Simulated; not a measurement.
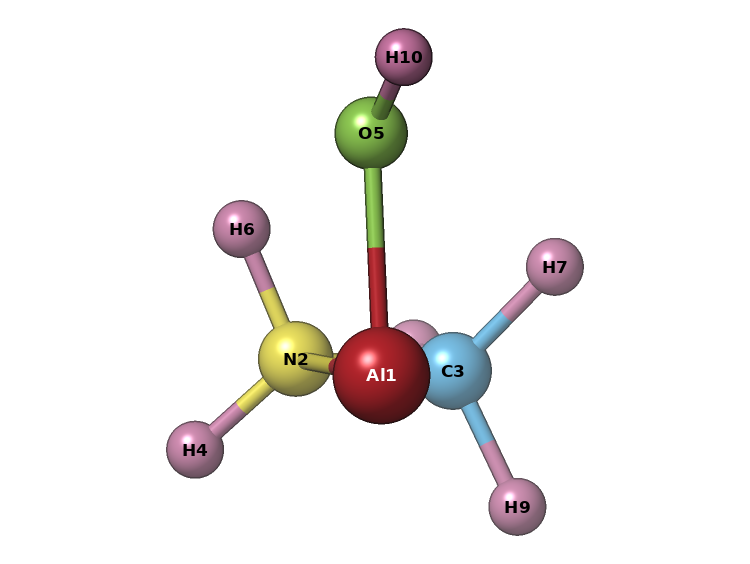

N2 lies behind Al1. The molecule seen a little off the Al1–N2 bond, Al1 in front. Distant atoms are faded towards the background colour. The geometry was computed by an optimisation with PBE0-D4/def2-TZVP.

Question: What is the torsion angle O5–Al1–N2–C3? The sign is positive where the front bond must turn clockwise to cover the back bond.

Answer: 96°, about perpendicular.

Timing: a run of the PBE0-D4/def2-TZVP calculation behind this (10 atoms in its input) needed 4 min (wall time) on 4 threads of Intel Xeon at 2.5 GHz. The host was shared, so the time is rough. The program was a development build.
